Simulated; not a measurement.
# C₂H₈O₂Si: what the fields show

Input

```
crystal:
  periodic: [false, false, false]
  atoms:
    - { symbol: O, position_ang: [-1.0456, 1.7745, 1.1044] }
    - { symbol: C, position_ang: [-0.8472, 0.4336, 0.8386] }
    - { symbol: C, position_ang: [0.3504, 0.3033, -0.0912] }
    - { symbol: O, position_ang: [0.1853, 1.1108, -1.2621] }
    - { symbol: Si, position_ang: [0.9047, -1.5024, -0.3814] }
    - { symbol: H, position_ang: [-0.8494, 2.3068, 0.2696] }
    - { symbol: H, position_ang: [-0.6732, -0.0632, 1.8056] }
    - { symbol: H, position_ang: [-1.7031, 0.0461, 0.3554] }
    - { symbol: H, position_ang: [1.2311, 0.8221, 0.4505] }
    - { symbol: H, position_ang: [-0.5742, 0.6445, -1.7539] }
    - { symbol: H, position_ang: [1.107, -2.1861, 0.9546] }
    - { symbol: H, position_ang: [-0.1633, -2.1842, -1.0869] }
    - { symbol: H, position_ang: [2.098, -1.5404, -1.1882] }
basis:
  gaussian: { orbitals: "6-31G" }
hamiltonian:
  xc: r2scan
  dispersion: d4
relax:
  f_tol: 0.02
  max_steps: 40
scf:
  lower_state_search: "off"
output:
  orbitals: {}
```

Launched as:

```sh
dft run input.yaml --threads 1 --pin off --max-ram 2048MiB --backend cpu --events-out ev --progress --plain --runs-dir out
```

The fields are those of the relaxed geometry.

Theory: RKS r2SCAN-D4/6-31G.

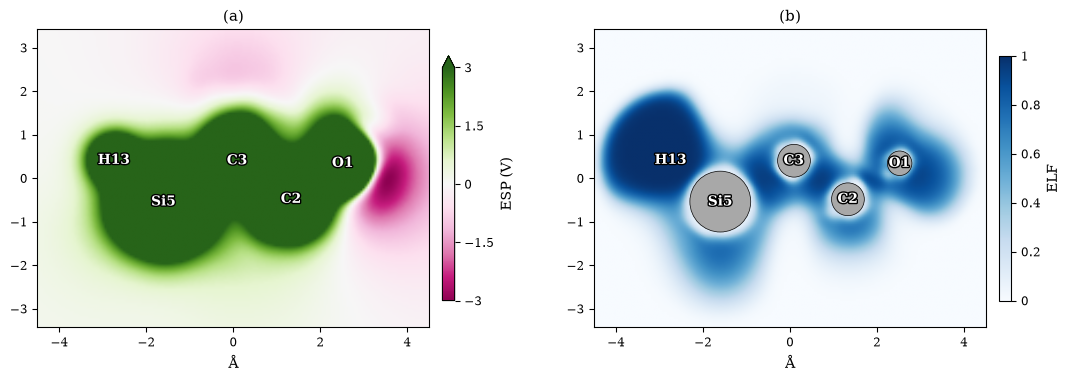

Figure 1. (a) molecular electrostatic potential; (b) electron localisation function on the plane of atoms O1, C2 and C3. Grey discs cover the atomic cores in the ELF map.

Describe what can be read from this map.

Answer. Atoms in the plane: O, C, Si and H. C–O (1.45 Å): the ELF peaks at about 0.90 between the atoms: a shared but strongly polarised pair. C–C (1.52 Å): the ELF peaks at about 0.95 between the atoms; localised, covalent bonding. C–Si (1.94 Å): the ELF peaks at about 0.95 between the atoms; localised, covalent bonding. Si–H (1.50 Å): the ELF climbs to about 1 towards the hydrogen, as it does in any bond to H. The ELF also peaks beside O1, away from the bonds: lone-pair regions. In this plane, outside the dense part of the molecule, the potential is most negative (−3.0 V) near O1.

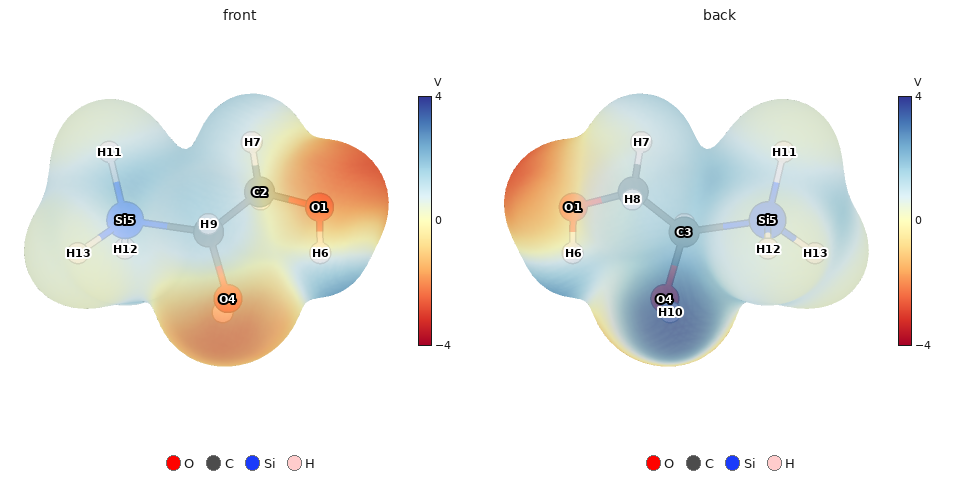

Figure 2. The electrostatic potential painted on the density surface at 0.004 e/bohr³, seen from the front and from behind; the colour scale runs from red (negative) to blue (positive).

Where is the surface potential most negative and most positive?

Answer. The most negative region (about −2.5 V) lies over O1, the most positive (about +3.2 V) over H10. O1 is a likely acceptor of a hydrogen bond.

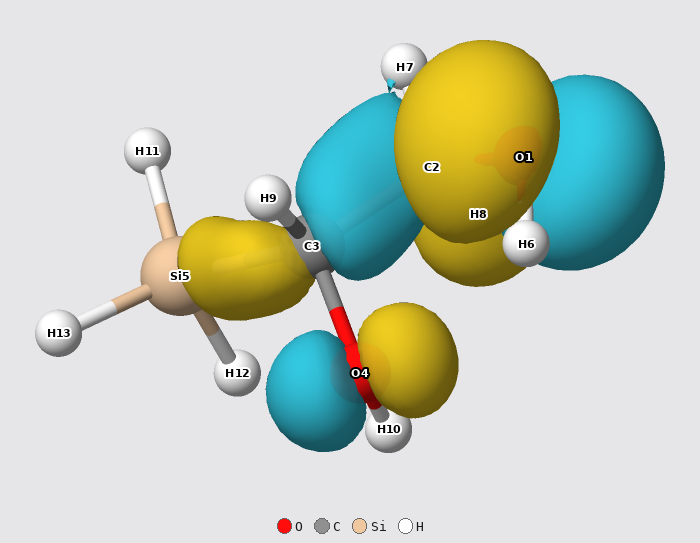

Figure 3. The HOMO at ±0.1 Å⁻³ᐟ² (yellow and cyan are the two phases), seen at a tilt.

What is the character of this orbital?

Answer. It lies mainly on O1 (about 65 %), C2 (about 10 %), O4 (about 5 %) and C3 (about 5 %). Its energy is −6.07 eV.

The r2SCAN-D4/6-31G relaxation behind this (13 atoms in its input) needed 37 s (wall time) on one thread of Arm Neoverse V1, with a peak memory of 0.14 GiB. The host was shared, so the time is rough. The program was a development build.
